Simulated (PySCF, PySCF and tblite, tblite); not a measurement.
# C7H11FS: telling isomers apart by computed NMR

Can the signals of one isomer of C7H11FS be assigned among several candidates?

Computed with tblite 0.8.0 (tight binding) and PySCF 2.14.0 (DFT, with response routines of our own); each step states its level. Atoms count from 0 throughout.

### 1 The molecule as given

20 atoms, charge 0, multiplicity 1; geometry from: MMFF94s geometry. This is the first candidate.

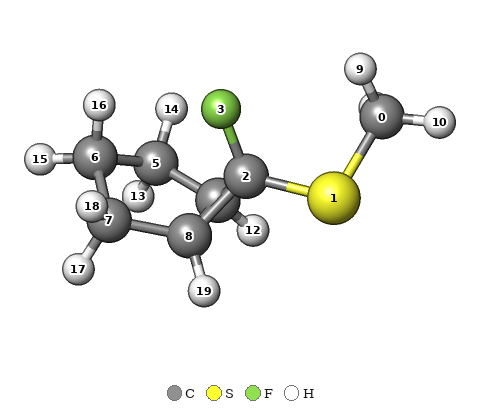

The starting geometry (carbon grey, sulfur yellow, fluorine green, hydrogen white), atoms numbered.

### 2 GFN2-xTB relaxation, isomer A, conformer 1

The job: settings as JSON, then the geometry in Å.

```
{"job": {"xc": "GFN2-xTB", "basis": "xTB", "kind": "relax"}, "charge": 0, "multiplicity": 1}
C      3.327100     0.423400     0.217300
S      2.338000    -1.061400    -0.077700
C      0.749500    -0.450400     0.191300
F      0.572100     0.251600     1.373700
C     -0.075100     0.037400    -0.978600
C     -1.210300     1.012300    -0.835400
C     -2.077300     0.454400     0.292500
C     -1.816500    -1.056100     0.291000
C     -0.447400    -1.234100    -0.299400
H      3.175600     0.780200     1.247200
H      4.374700     0.201900     0.063500
H      3.017500     1.210900    -0.477500
H      0.340800     0.007400    -1.970700
H     -1.776400     1.053200    -1.767100
H     -0.851400     2.029800    -0.601000
H     -3.139000     0.699200     0.181900
H     -1.756800     0.877500     1.259200
H     -2.560100    -1.565400    -0.353400
H     -1.893500    -1.484900     1.297300
H     -0.296600    -2.176300    -0.791900
```

Command:

```sh
> OMP_NUM_THREADS=1 python ens_run.py task.json out
```

The driver reads the study from task.json and runs its stages one after another.

Log:

```text
step      E/eV     max force
  0    -776.93772    2.513
  1    -777.06317    0.723
  2    -777.09494    0.425
  3    -777.11032    0.331
  4    -777.12087    0.321
  5    -777.12861    0.178
  6    -777.13325    0.140
  7    -777.13632    0.143
  8    -777.13913    0.160
  9    -777.14137    0.144
 10    -777.14283    0.113
 11    -777.14378    0.090
 12    -777.14460    0.123
 13    -777.14548    0.116
 14    -777.14632    0.080
 15    -777.14692    0.055
 16    -777.14731    0.064
 17    -777.14764    0.066
 18    -777.14804    0.057
 19    -777.14850    0.071
 20    -777.14892    0.062
 21    -777.14926    0.040
 22    -777.14959    0.042
 23    -777.14995    0.052
 24    -777.15030    0.045
 25    -777.15060    0.040
 26    -777.15060    0.040
 27    -777.15074    0.033
 28    -777.15110    0.032
 29    -777.15118    0.037
 30    -777.15148    0.037
 31    -777.15166    0.030
 32    -777.15192    0.037
 33    -777.15215    0.041
 34    -777.15240    0.041
 35    -777.15269    0.048
 36    -777.15306    0.053
 37    -777.15346    0.052
 38    -777.15381    0.045
 39    -777.15413    0.048
 40    -777.15448    0.049
 41    -777.15491    0.057
 42    -777.15536    0.057
 43    -777.15581    0.054
 44    -777.15629    0.055
 45    -777.15685    0.069
 46    -777.15745    0.057
 47    -777.15800    0.057
 48    -777.15847    0.055
 49    -777.15903    0.062
 50    -777.15981    0.075
 51    -777.16078    0.075
 52    -777.16163    0.083
 53    -777.16221    0.056
 54    -777.16258    0.046
 55    -777.16287    0.043
 56    -777.16313    0.054
 57    -777.16334    0.053
 58    -777.16352    0.037
 59    -777.16366    0.041
 60    -777.16376    0.030
 61    -777.16384    0.024
 62    -777.16388    0.012
 63    -777.16391    0.017
 64    -777.16395    0.016
 65    -777.16399    0.021
 66    -777.16403    0.018
 67    -777.16408    0.017
 68    -777.16413    0.017
 69    -777.16418    0.016
 70    -777.16422    0.019
 71    -777.16428    0.018
 72    -777.16434    0.024
 73    -777.16444    0.028
 74    -777.16454    0.023
 75    -777.16463    0.019
 76    -777.16471    0.019
 77    -777.16477    0.023
 78    -777.16481    0.016
 79    -777.16484    0.010
 80    -777.16486    0.008
 81    -777.16487    0.010
 82    -777.16489    0.008
 83    -777.16490    0.009
 84    -777.16491    0.007
 85    -777.16492    0.010
 86    -777.16493    0.012
 87    -777.16494    0.010
 88    -777.16495    0.009
 89    -777.16496    0.007
 90    -777.16496    0.008
 91    -777.16498    0.009
 92    -777.16499    0.010
 93    -777.16500    0.010
 94    -777.16501    0.006
 95    -777.16502    0.006
 96    -777.16503    0.007
 97    -777.16503    0.006
 98    -777.16504    0.003
```

The energy fell by 0.227 eV, and the atoms moved 0.19 Å (root mean square).

**GFN2-xTB relaxation, isomer A, conformer 2**

The job: settings as JSON, then the geometry in Å.

```
{"job": {"xc": "GFN2-xTB", "basis": "xTB", "kind": "relax"}, "charge": 0, "multiplicity": 1}
C      3.403900    -0.598200     0.073900
S      2.039200    -1.783700     0.171700
C      0.712600    -0.789600    -0.273800
F      0.881900    -0.076800    -1.473100
C     -0.704200    -1.238800     0.018400
C     -1.875300    -0.718000    -0.779700
C     -2.240800     0.594200    -0.074500
C     -0.909100     1.143000     0.472900
C     -0.108800    -0.095500     0.780900
H      4.327200    -1.079700     0.370800
H      3.493600    -0.226800    -0.950500
H      3.207900     0.244600     0.747900
H     -0.894400    -2.167000     0.535600
H     -2.706000    -1.419500    -0.775200
H     -1.587600    -0.522100    -1.816000
H     -2.912500     0.371200     0.783300
H     -2.751900     1.300600    -0.727400
H     -1.078100     1.749900     1.357700
H     -0.410800     1.753200    -0.280900
H      0.107900    -0.230600     1.834900
```

Log:

```text
step      E/eV     max force
  0    -776.88683    2.436
  1    -777.00358    0.624
  2    -777.03247    0.445
  3    -777.05010    0.454
  4    -777.06697    0.408
  5    -777.07752    0.297
  6    -777.08438    0.147
  7    -777.08799    0.178
  8    -777.09129    0.181
  9    -777.09454    0.146
 10    -777.09704    0.128
 11    -777.09868    0.087
 12    -777.09975    0.115
 13    -777.10059    0.103
 14    -777.10128    0.066
 15    -777.10180    0.047
 16    -777.10222    0.061
 17    -777.10266    0.068
 18    -777.10320    0.061
 19    -777.10378    0.061
 20    -777.10426    0.046
 21    -777.10463    0.044
 22    -777.10500    0.057
 23    -777.10544    0.062
 24    -777.10590    0.054
 25    -777.10631    0.042
 26    -777.10668    0.051
 27    -777.10713    0.068
 28    -777.10770    0.067
 29    -777.10826    0.063
 30    -777.10872    0.055
 31    -777.10915    0.048
 32    -777.10969    0.070
 33    -777.11041    0.092
 34    -777.11126    0.084
 35    -777.11216    0.078
 36    -777.11316    0.078
 37    -777.11435    0.092
 38    -777.11555    0.080
 39    -777.11650    0.070
 40    -777.11719    0.072
 41    -777.11779    0.062
 42    -777.11831    0.057
 43    -777.11867    0.036
 44    -777.11867    0.036
 45    -777.11879    0.025
 46    -777.11900    0.025
 47    -777.11907    0.027
 48    -777.11922    0.021
 49    -777.11930    0.020
 50    -777.11940    0.018
 51    -777.11948    0.020
 52    -777.11954    0.016
 53    -777.11959    0.015
 54    -777.11964    0.017
 55    -777.11970    0.017
 56    -777.11976    0.018
 57    -777.11982    0.019
 58    -777.11988    0.020
 59    -777.11994    0.020
 60    -777.12000    0.017
 61    -777.12005    0.016
 62    -777.12010    0.017
 63    -777.12017    0.021
 64    -777.12025    0.025
 65    -777.12032    0.017
 66    -777.12039    0.022
 67    -777.12045    0.020
 68    -777.12052    0.019
 69    -777.12059    0.022
 70    -777.12068    0.022
 71    -777.12077    0.026
 72    -777.12088    0.026
 73    -777.12099    0.025
 74    -777.12111    0.027
 75    -777.12122    0.024
 76    -777.12132    0.021
 77    -777.12142    0.021
 78    -777.12151    0.017
 79    -777.12158    0.017
 80    -777.12162    0.013
 81    -777.12166    0.014
 82    -777.12169    0.013
 83    -777.12171    0.013
 84    -777.12174    0.011
 85    -777.12176    0.012
 86    -777.12179    0.014
 87    -777.12182    0.014
 88    -777.12185    0.015
 89    -777.12187    0.010
 90    -777.12188    0.006
 91    -777.12189    0.006
 92    -777.12189    0.006
 93    -777.12190    0.006
 94    -777.12190    0.005
 95    -777.12191    0.005
 96    -777.12191    0.006
 97    -777.12191    0.005
 98    -777.12192    0.004
```

Relaxing gained 0.235 eV and moved the atoms by 0.18 Å on average (rms).

### 3 Shieldings, isomer A, conformer 1: PBE0/pcSseg-1

The job: settings as JSON, then the geometry in Å.

```
{"job": {"xc": "PBE0", "basis": "pcSseg-1", "kind": "nmr", "pop": true}, "charge": 0, "multiplicity": 1}
C      3.223663     0.457482     0.080366
S      2.331619    -1.125448     0.168781
C      0.663802    -0.477117     0.306424
F      0.472717     0.152517     1.503714
C     -0.007235     0.048699    -0.927256
C     -1.122488     1.057128    -0.749322
C     -2.060681     0.445870     0.302978
C     -1.842550    -1.074090     0.244451
C     -0.449552    -1.259086    -0.319152
H      3.022467     1.027102     0.982633
H      4.279196     0.217447     0.015034
H      2.904988     1.004140    -0.802469
H      0.573780     0.089069    -1.837790
H     -1.634987     1.178347    -1.705543
H     -0.750404     2.033157    -0.435763
H     -3.100015     0.708029     0.110755
H     -1.800269     0.818866     1.292301
H     -2.556024    -1.544810    -0.434222
H     -1.951375    -1.533383     1.226954
H     -0.201799    -2.213239    -0.760679
```

Log:

```text
coarse grid: 17136 points
cycle   1  E = -770.6226254477  dE =  1.318e+00  |g| = 5.425e-01  |ddm| = 4.105e+00
cycle   2  E = -770.5908902786  dE =  3.174e-02  |g| = 7.194e-01  |ddm| = 9.252e-01
cycle   3  E = -770.6840098635  dE = -9.312e-02  |g| = 7.048e-02  |ddm| = 5.472e-01
cycle   4  E = -770.6849131345  dE = -9.033e-04  |g| = 3.125e-02  |ddm| = 1.065e-01
cycle   5  E = -770.6851170005  dE = -2.039e-04  |g| = 9.210e-03  |ddm| = 4.155e-02
cycle   6  E = -770.6851356409  dE = -1.864e-05  |g| = 2.123e-03  |ddm| = 1.331e-02
cycle   7  E = -770.6851365972  dE = -9.563e-07  |g| = 3.251e-04  |ddm| = 2.628e-03
final grid: 160904 points
cycle   8  E = -770.7487774608  dE = -5.332e-05  |g| = 1.072e-02  |ddm| = 4.229e-02
cycle   9  E = -770.7487559655  dE =  2.150e-05  |g| = 1.456e-02  |ddm| = 2.410e-02
cycle  10  E = -770.7488054222  dE = -4.946e-05  |g| = 9.499e-04  |ddm| = 1.469e-02
cycle  11  E = -770.7488055673  dE = -1.452e-07  |g| = 3.743e-04  |ddm| = 1.114e-03
cycle  12  E = -770.7488055937  dE = -2.634e-08  |g| = 7.011e-05  |ddm| = 3.698e-04
cycle  13  E = -770.7488055948  dE = -1.093e-09  |g| = 2.035e-05  |ddm| = 1.189e-04
cycle  14  E = -770.7488055949  dE = -8.617e-11  |g| = 4.727e-06  |ddm| = 2.358e-05
converged SCF energy = -770.7488055949

GIAO shielding tensors (ppm)
atom      isotropic    diamagn.    paramagn.     s11        s22        s33       span
  0 C      168.537     250.603     -82.066    150.243    168.297    187.071     36.828
  1 S      452.124    1056.577    -604.453    231.352    404.206    720.815    489.463
  2 C       90.247     243.404    -153.157     52.921     61.990    155.831    102.911
  3 F      388.298     476.395     -88.097    295.436    374.961    494.496    199.059
  4 C      149.809     252.404    -102.595    116.952    134.322    198.154     81.203
  5 C      155.731     243.994     -88.264    127.084    165.391    174.717     47.634
  6 C      159.978     248.504     -88.526    131.690    173.409    174.836     43.145
  7 C      156.367     244.469     -88.101    127.544    166.914    174.643     47.099
  8 C      152.128     255.084    -102.957    121.742    141.027    193.613     71.870
  9 H       28.931      30.074      -1.142     23.335     27.771     35.688     12.352
 10 H       29.906      28.020       1.886     24.714     26.392     38.613     13.899
 11 H       29.346      30.920      -1.574     23.915     28.722     35.400     11.485
 12 H       30.117      33.167      -3.049     23.432     28.891     38.029     14.596
 13 H       29.624      29.731      -0.107     24.023     27.404     37.444     13.421
 14 H       29.598      29.919      -0.321     24.943     27.445     36.406     11.464
 15 H       30.058      28.783       1.275     24.746     27.135     38.293     13.547
 16 H       29.985      30.533      -0.548     26.139     27.790     36.027      9.888
 17 H       29.614      29.326       0.288     23.988     27.263     37.591     13.603
 18 H       29.525      28.883       0.642     24.992     26.749     36.834     11.841
 19 H       30.050      32.912      -2.862     22.639     29.117     38.393     15.754
```

It took 42 s on 1 thread of Arm Neoverse V1, shared host; peak memory 1 GiB.

Key values: HOMO -6.65 eV, LUMO 0.89 eV; dipole 1.90 D.

### 4 Shieldings, isomer A, conformer 2: PBE0/pcSseg-1

The job: settings as JSON, then the geometry in Å.

```
{"job": {"xc": "PBE0", "basis": "pcSseg-1", "kind": "nmr", "pop": false}, "charge": 0, "multiplicity": 1}
C      3.294577    -0.528155     0.176268
S      2.062051    -1.844382    -0.064685
C      0.633435    -0.809314    -0.382401
F      0.742915    -0.142194    -1.570616
C     -0.718633    -1.281141     0.053033
C     -1.907021    -0.738661    -0.722949
C     -2.195663     0.624066    -0.076845
C     -0.836725     1.138174     0.419836
C     -0.055781    -0.120755     0.757287
H      4.242631    -1.019829     0.364858
H      3.354262     0.069450    -0.728360
H      3.009439     0.083709     1.027168
H     -0.788964    -2.259488     0.503417
H     -2.761205    -1.409844    -0.656206
H     -1.649463    -0.615660    -1.776382
H     -2.861606     0.485022     0.776468
H     -2.668555     1.316834    -0.770796
H     -0.939664     1.783772     1.290502
H     -0.331779     1.701864    -0.367009
H      0.370601    -0.223031     1.744373
```

Log:

```text
coarse grid: 17136 points
cycle   1  E = -770.6184746917  dE =  1.312e+00  |g| = 5.435e-01  |ddm| = 4.090e+00
cycle   2  E = -770.5845835066  dE =  3.389e-02  |g| = 7.264e-01  |ddm| = 9.307e-01
cycle   3  E = -770.6799570863  dE = -9.537e-02  |g| = 7.019e-02  |ddm| = 5.573e-01
cycle   4  E = -770.6808722450  dE = -9.152e-04  |g| = 3.079e-02  |ddm| = 1.067e-01
cycle   5  E = -770.6810736603  dE = -2.014e-04  |g| = 9.229e-03  |ddm| = 4.069e-02
cycle   6  E = -770.6810925263  dE = -1.887e-05  |g| = 2.156e-03  |ddm| = 1.306e-02
cycle   7  E = -770.6810935042  dE = -9.779e-07  |g| = 3.444e-04  |ddm| = 2.617e-03
final grid: 160904 points
cycle   8  E = -770.7463224605  dE = -6.035e-05  |g| = 1.059e-02  |ddm| = 4.793e-02
cycle   9  E = -770.7463025853  dE =  1.988e-05  |g| = 1.414e-02  |ddm| = 2.334e-02
cycle  10  E = -770.7463502324  dE = -4.765e-05  |g| = 9.559e-04  |ddm| = 1.418e-02
cycle  11  E = -770.7463503767  dE = -1.443e-07  |g| = 3.876e-04  |ddm| = 1.163e-03
cycle  12  E = -770.7463504040  dE = -2.725e-08  |g| = 7.977e-05  |ddm| = 3.743e-04
cycle  13  E = -770.7463504054  dE = -1.411e-09  |g| = 2.077e-05  |ddm| = 1.365e-04
cycle  14  E = -770.7463504055  dE = -8.913e-11  |g| = 5.197e-06  |ddm| = 2.427e-05
converged SCF energy = -770.7463504055

GIAO shielding tensors (ppm)
atom      isotropic    diamagn.    paramagn.     s11        s22        s33       span
  0 C      168.402     250.467     -82.065    150.132    167.962    187.113     36.981
  1 S      459.619    1056.364    -596.745    251.276    405.365    722.217    470.942
  2 C       91.065     245.160    -154.094     56.247     70.174    146.775     90.528
  3 F      385.898     476.285     -90.386    307.170    388.976    461.549    154.379
  4 C      150.429     255.904    -105.475    112.390    142.904    195.994     83.603
  5 C      159.371     246.602     -87.231    126.675    172.342    179.096     52.422
  6 C      148.111     245.834     -97.722    102.531    164.488    177.315     74.784
  7 C      158.667     244.735     -86.068    126.772    170.105    179.123     52.351
  8 C      148.467     251.038    -102.571    111.679    133.546    200.175     88.497
  9 H       29.916      27.876       2.040     24.740     26.364     38.644     13.904
 10 H       28.923      29.962      -1.039     23.309     27.795     35.664     12.356
 11 H       29.378      31.038      -1.659     23.935     28.725     35.475     11.540
 12 H       29.840      33.292      -3.452     22.591     28.818     38.110     15.519
 13 H       29.777      29.490       0.287     24.244     27.335     37.752     13.508
 14 H       29.846      29.438       0.408     24.567     28.949     36.023     11.455
 15 H       29.587      29.445       0.141     23.902     28.149     36.708     12.806
 16 H       29.896      28.495       1.400     24.503     27.019     38.165     13.662
 17 H       29.778      30.044      -0.266     24.238     27.671     37.424     13.186
 18 H       29.973      30.297      -0.324     24.729     29.392     35.796     11.067
 19 H       29.925      33.061      -3.136     23.456     28.535     37.784     14.327
```

Run time: 39 s. Hardware: 1 thread of Arm Neoverse V1, shared host; peak memory 1 GiB.

Key values: HOMO -6.66 eV, LUMO 0.86 eV; dipole 1.87 D.

### 5 Averages, isomer A: properties at PBE0/pcSseg-1

The job: settings as JSON, then the geometry in Å.

```
{"job": {"study": "conf", "smiles": "CS[C@@]1(F)[C@@H]2CCC[C@@H]21", "search": {"seed": 1047, "n_embed": 90, "ff_keep": 18, "window": 2.5, "nmax": 4, "temps": [250, 298.15, 350], "t_ref": 298.15, "order": 0.0005}, "level": {"nmr": {"xc": "PBE0", "basis": "pcSseg-1"}}, "kind": "conf"}, "charge": 0, "multiplicity": 1}
C      3.223663     0.457482     0.080366
S      2.331619    -1.125448     0.168781
C      0.663802    -0.477117     0.306424
F      0.472717     0.152517     1.503714
C     -0.007235     0.048699    -0.927256
C     -1.122488     1.057128    -0.749322
C     -2.060681     0.445870     0.302978
C     -1.842550    -1.074090     0.244451
C     -0.449552    -1.259086    -0.319152
H      3.022467     1.027102     0.982633
H      4.279196     0.217447     0.015034
H      2.904988     1.004140    -0.802469
H      0.573780     0.089069    -1.837790
H     -1.634987     1.178347    -1.705543
H     -0.750404     2.033157    -0.435763
H     -3.100015     0.708029     0.110755
H     -1.800269     0.818866     1.292301
H     -2.556024    -1.544810    -0.434222
H     -1.951375    -1.533383     1.226954
H     -0.201799    -2.213239    -0.760679
```

Log:

```text
conformer  sym    E(xTB)   E(DFT)   G(298.15 K)  weight  dipole/D
    1     C1      0.000    0.000    0.000   0.9352    1.900
    2     C1      0.994    1.617    1.582   0.0648    1.867

mean shielding (ppm) by class
class atoms           250 K   298.15 K      350 K
  0 C  0            168.532    168.528    168.525
  1 S  1            452.425     452.61    452.817
  2 C  2              90.28       90.3     90.323
  3 F  3            388.201    388.142    388.076
  4 C  4,8          150.907     150.87    150.828
  5 C  5,7          156.168    156.241    156.324
  6 C  6            159.502    159.209    158.881
  7 H  9,10,11       29.395     29.395     29.395
  8 H  12,19         30.075     30.071     30.065
  9 H  13,17         29.625     29.629     29.633
 10 H  14,18         29.575     29.584     29.594
 11 H  15            30.039     30.028     30.015
 12 H  16            29.982     29.979     29.977
```

The search (ETKDG and KDG, MMFF94s, GFN2-xTB) embedded 90 structures, kept 2 distinct ones after the force field and 2 after xTB; 2 were carried on (window 2.5 kcal/mol at the search's own energies). Energies: PBE0/pcSseg-1 with D3(BJ).

The conformers at 298 K:

```csv
no.,group,mirror pair,ΔE xTB,ΔE DFT,ΔG,weight (%),μ (D),C0–S1–C2–F3 (°),"A, B, C (GHz)"
1,C1,yes,0.00,0.00,0.00,93.5,1.90,-68,"2.95, 0.95, 0.91"
2,C1,yes,0.99,1.62,1.58,6.5,1.87,68,"3.06, 0.91, 0.87"
```

Energies in kcal/mol. ΔG holds xTB vibrations and rotation, symmetry numbers and mirror pairs.

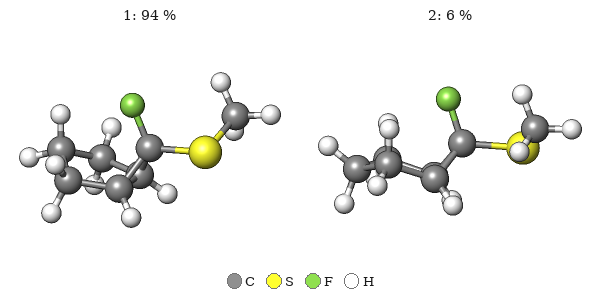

Conformers, most populated first.

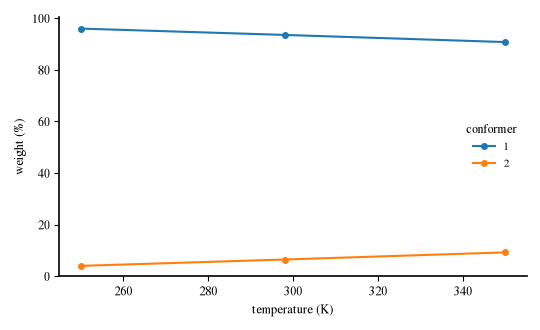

Weights against temperature.

How the weights hang on the way they are made:

```csv
scheme,1,2,mean μ (D)
DFT free energy,94,6,1.90
"DFT energy, symmetry counted",94,6,1.90
DFT energy alone,94,6,1.90
"xTB energy, symmetry counted",84,16,1.90
xTB free energy,83,17,1.90
lowest conformer only,100,0,1.90
equal weights,50,50,1.88
```

Shifts against references run at the same level (³³S CS2 504, ¹³C TMS 186.9, ¹H TMS 31.72, ¹⁹F CFCl3 170.9 ppm of shielding), by class of atoms, at 298 K:

```csv
atoms,environment,no. 1,no. 2,average
C2,three-membered-ring carbon bearing a halogen,96.7,95.9,96.6
"C4, C8",three-membered-ring carbon,36.0,37.5,36.1
"C5, C7",sp3 CH2 in a ring,30.9,27.9,30.7
C6,sp3 CH2 in a ring,26.9,38.8,27.7
C0,methyl carbon bonded to S,18.4,18.5,18.4
"H9, H10, H11",hydrogen on a methyl carbon bonded to S,2.32,2.31,2.32
"H14, H18",hydrogen on an sp3 CH2 in a ring,2.16,1.81,2.13
"H13, H17",hydrogen on an sp3 CH2 in a ring,2.10,1.94,2.09
H16,hydrogen on an sp3 CH2 in a ring,1.73,1.82,1.74
H15,hydrogen on an sp3 CH2 in a ring,1.66,2.13,1.69
"H12, H19",hydrogen on a three-membered-ring carbon,1.63,1.83,1.65
S1,sulfide sulfur,52,44,51
F3,fluorine on an sp3 carbon,-217.4,-215.0,-217.2
```

Effective distances for nuclear Overhauser effects, ⟨r⁻⁶⟩^(−1/6) over all pairs of two classes (Å): H15···H16 1.76; H13···H14 1.98; H14···H16 2.36; H13···H15 2.38; H12···H13 2.74; H14···H15 2.77; H13···H16 3.00; H12···H14 3.05.

(Continued in part 2 of 3.)
